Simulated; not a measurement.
# How bonds meet in 64SiO₂–25Y₂O₃–11Al₂O₃ (mol %) glass

A 64SiO₂–25Y₂O₃–11Al₂O₃ (mol %) glass at 3.27 g/cm³. 164 atoms were melted at 5000 K with the pair potential of Pedone and co-workers (2006) and cooled to 300 K at 10 K/ps; then Y took the place of Er. After that cell and atoms were relaxed with RPBE, which took the density from 3.37 to 3.27 g/cm³.

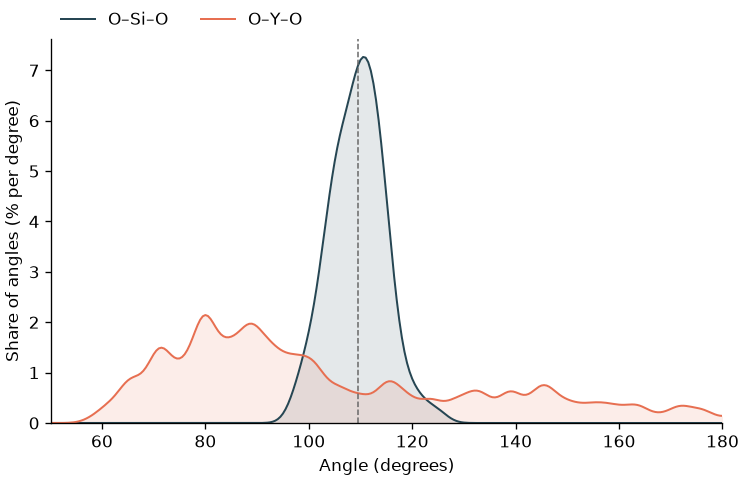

The O–Si–O angles average 109.4° with a standard deviation of 5.2°; every Si atom has four neighbours, and a regular tetrahedron has 109.5° (dashed). The O–Y–O angles average 103.2° with a standard deviation of 29.7°; 11 of the 22 Y atoms have six neighbours, 8 five and 3 seven, counted to 3.0 Å. The curves are smoothed by 2°.

Values given without a source come from calculations.

Cost of the run (cell relaxation, RPBE, Y11Al5Si14O52, 164 atoms, k-mesh 1×1×1, cutoff 420 eV): 13 min of wall time on 4 threads of Arm Neoverse V2, shared host.
